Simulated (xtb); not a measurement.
# GFN0-xTB run of AlSiPH4 (SMILES [AlH]1[SiH2][PH]1)

Aim: the vertical singlet–triplet gap of AlSiPH4 at GFN0-xTB, from 2 runs. 

The results are computed with xtb 6.7.1 later snapshot.

12 further runs of the same task are left out: 12 set aside as unsound or not needed.

**1. The molecule**

AlSiPH4 has 7 atoms, charge 0, and is taken as a singlet. As SMILES, `[AlH]1[SiH2][PH]1`. Geometry: a GFN2-xTB relaxation, a rough one for these elements and not checked as a minimum.

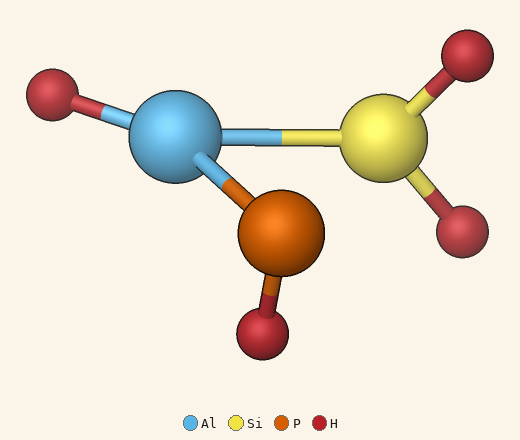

Viewed from a chosen angle; aluminium blue, silicon yellow, phosphorus orange, hydrogen red.

**2. Energy and gradient at GFN0-xTB**

Input file struc.tmol:

```
$coord
     -2.182803749294     -1.310714040040     -1.066939369964  al
      0.292964241101      2.152813795696      0.506862341147  si
      1.124802783900     -2.543117829476      1.388079427583  p
     -4.530259335827     -2.027373775544     -2.760152874890  h
      2.791522328558      3.153896210217     -0.269890685119  h
      0.005782561941      3.216994165518      3.081897644868  h
      2.497972272359     -2.642498526370     -0.879856483626  h
$end
```

Launch:

```console
$ xtb --gfn 0 --grad -- struc.tmol > struc.out 2> xtb.err
```

Log:

```text
* xtb version 6.7.1
[...]
          :  # basis functions                  38          :
[...]
          :  # electrons                        16          :
[...]
 Zeroth order Hamiltonian       ...        0 min,  0.000 sec (  7.256%)
[...]
         ::                     SUMMARY                     ::
         :::::::::::::::::::::::::::::::::::::::::::::::::::::
         :: total energy              -7.732562725548 Eh    ::
         :: gradient norm              0.031330717359 Eh/a0 ::
         :: HOMO-LUMO gap              1.977039872008 eV    ::
         ::.................................................::
         :: H0 energy                 -7.747677240441 Eh    ::
         :: repulsion energy           0.053030823920 Eh    ::
         :: electrostat energy        -0.036348498661 Eh    ::
         :: -> Gsolv                   0.000000000000 Eh    ::
         ::    -> Gsasa                0.000000000000 Eh    ::
         ::    -> Gshift               0.000000000000 Eh    ::
         :: dispersion energy         -0.001567810367 Eh    ::
         :: short-range corr.          0.000000000000 Eh    ::
         :: add. restraining           0.000000000000 Eh    ::
         :: total charge               0.000000000000 e     ::
         :::::::::::::::::::::::::::::::::::::::::::::::::::::
[...]
         8        2.0000           -0.3543027              -9.6411 (HOMO)
         9                         -0.2816478              -7.6640 (LUMO)
[...]
     #   Z          covCN         q      C6AA      α(0)
     1  13          2.671     0.188   143.810    23.385
     2  14          3.535     0.310   146.051    22.492
     3  15          2.673    -0.029   166.388    23.192
     4   1          0.874    -0.120     6.329     3.939
     5   1          0.913    -0.135     6.980     4.133
     6   1          0.913    -0.141     7.269     4.217
     7   1          0.977    -0.072     4.673     3.378
[...]
     #   Z sym  total        # sym  WBO       # sym  WBO       # sym  WBO
 ---------------------------------------------------------------------------
     1  13      3.192 --     3      1.166     2      0.983     4      0.849
                             7      0.107
     2  14      3.564 --     1      0.983     3      0.854     5      0.848
                             6      0.844
     3  15      2.965 --     1      1.166     7      0.870     2      0.854
     4   1      0.907 --     1      0.849
     5   1      0.921 --     2      0.848
     6   1      0.920 --     2      0.844
     7   1      0.990 --     3      0.870     1      0.107
 ---------------------------------------------------------------------------
[...]
          | TOTAL ENERGY               -7.732562725548 Eh   |
          | GRADIENT NORM               0.031330717359 Eh/α |
          | HOMO-LUMO GAP               1.977039872008 eV   |
           -------------------------------------------------
[...]
```

Standard error:

```text
normal termination of xtb
```

Run time: 0.027 s. Hardware: 1 thread of Arm Neoverse V1, shared host.

**3. The triplet**

Input file mol.xyz:

```xyz
7

Al    -1.15509000    -0.69360000    -0.56460000
Si     0.15503000     1.13922000     0.26822000
P      0.59522000    -1.34576000     0.73454000
H     -2.39731000    -1.07284000    -1.46061000
H      1.47721000     1.66897000    -0.14282000
H      0.00306000     1.70236000     1.63087000
H      1.32187000    -1.39835000    -0.46560000
```

Launch:

```console
$ xtb mol.xyz -u 2 --grad --gfn 0 > out.txt
```

Log, shortened:

```text
* xtb version 6.7.1
[...]
          :  # basis functions                  38          :
[...]
          :  # electrons                        16          :
[...]
 Zeroth order Hamiltonian       ...        0 min,  0.000 sec ( 14.478%)
[...]
         ::                     SUMMARY                     ::
         :::::::::::::::::::::::::::::::::::::::::::::::::::::
         :: total energy              -7.659964125558 Eh    ::
         :: gradient norm              0.028868904319 Eh/a0 ::
         :: HOMO-LUMO gap              0.181199675100 eV    ::
         ::.................................................::
         :: H0 energy                 -7.675078640453 Eh    ::
         :: repulsion energy           0.053030823922 Eh    ::
         :: electrostat energy        -0.036348498661 Eh    ::
         :: -> Gsolv                   0.000000000000 Eh    ::
         ::    -> Gsasa                0.000000000000 Eh    ::
         ::    -> Gshift               0.000000000000 Eh    ::
         :: dispersion energy         -0.001567810367 Eh    ::
         :: short-range corr.          0.000000000000 Eh    ::
         :: add. restraining           0.000000000000 Eh    ::
         :: total charge              -0.000000000000 e     ::
         :::::::::::::::::::::::::::::::::::::::::::::::::::::
[...]
         9        0.9708           -0.2816478              -7.6640 (HOMO)
        10        0.0292           -0.2749889              -7.4828 (LUMO)
[...]
          | TOTAL ENERGY               -7.659964125558 Eh   |
          | GRADIENT NORM               0.028868904319 Eh/α |
          | HOMO-LUMO GAP               0.181199675100 eV   |
           -------------------------------------------------
[...]
```

Standard error:

```text
normal termination of xtb
```

Run time: 0.026 s. Hardware: 1 thread of Arm Neoverse V1, shared host.

**4. Results**

Level: GFN0-xTB.

| quantity | value |
| --- | --- |
| singlet: total energy | -7.73256 Eh |
| singlet: dipole moment | 4.23 D |
| singlet: HOMO energy | -9.64 eV |
| singlet: LUMO energy | -7.66 eV |
| singlet: HOMO–LUMO gap | 1.98 eV |
| singlet: dispersion energy | -4.12 kJ/mol |
| singlet: largest force on an atom | 1.160 eV/Å |
| singlet: mean polarisability (D4 model) | 84.7 bohr³ |
| triplet: total energy | -7.65996 Eh |
| triplet: dipole moment | 2.81 D |
| triplet: HOMO energy (partly filled) | -7.66 eV |
| triplet: LUMO energy | -7.48 eV |
| triplet: dispersion energy | -4.12 kJ/mol |
| triplet: largest force on an atom | 0.922 eV/Å |
| triplet: mean polarisability (D4 model) | 84.7 bohr³ |
| vertical energy of the triplet above the singlet | 1.976 eV |

**Reading.** The method runs without spin polarisation, so open shells lack the exchange term that lowers high spin: such gaps come out too high and can have the wrong sign. The largest force (singlet) is 1.16 eV/Å: the shape isn't a stationary point for this species at this level. At this shape the triplet lies 1.98 eV (191 kJ/mol) above the singlet.
